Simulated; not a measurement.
Ligand exchange: Ti(CH3)4 + C2H5F → Ti(CH3)3F + C3H8

Species: Ti(CH3)4, singlet; C2H5F `CCF`, singlet; Ti(CH3)3F, singlet; C3H8 `CCC`, singlet. The partners trade CH3 for F: Ti–CH3 and C–F bonds give way to Ti–F and C–CH3.

Shapes, held fixed at every level: PBE0-D4/def2-TZVP. Programs: an electronic-structure code. Electronic energies: no zero-point or thermal term.

| level | kind | ΔE (kJ/mol) | less CCSD(T)/def2-TZVPP |
| --- | --- | --- | --- |
| B3LYP-D4/def2-TZVPP | global hybrid | -262.0 | +5.2 |
| BHLYP-D4/def2-TZVPP | global hybrid | -264.4 | +2.8 |
| PBE0-D4/def2-TZVPP | global hybrid | -263.3 | +3.9 |
| B2PLYP/def2-TZVPP | double hybrid | -267.5 | -0.3 |
| CCSD/def2-SVP | coupled cluster or CI | -282.7 | -15.5 |
| CCSD/def2-TZVPP | coupled cluster or CI | -268.2 | -1.0 |
| CCSD(T)/def2-TZVPP | coupled cluster or CI | -267.2 | 0.0 |

The highest level, CCSD(T)/def2-TZVPP, gives ΔE = -267.2 kJ/mol; the levels span -282.7 to -262.0. The column of differences is taken from that level and isn't an error. No measured value is set beside it here. Outer-core shells of Ti are correlated in most correlated rows, in sets that cover them unevenly.

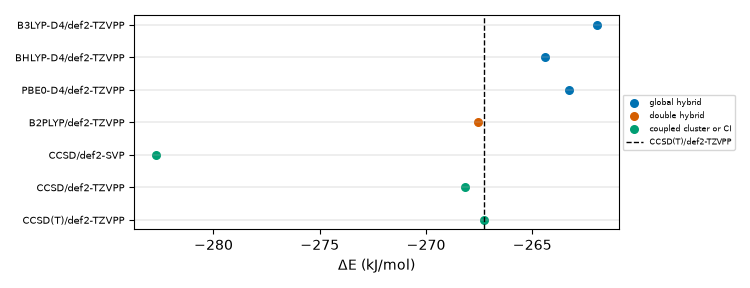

The values of the table, level by level.

Cost: 27 timed runs behind this (inputs of 8 to 17 atoms) needed 0.85 s to 7.6 min of wall time each (median 7 s), on 2 to 8 threads of AMD EPYC 7R13 or Arm Neoverse V1 (where recorded), plus one NVIDIA H100 GPU for 6 of the runs. Some hosts and some GPUs were shared, so the times are rough. The program was a development build.
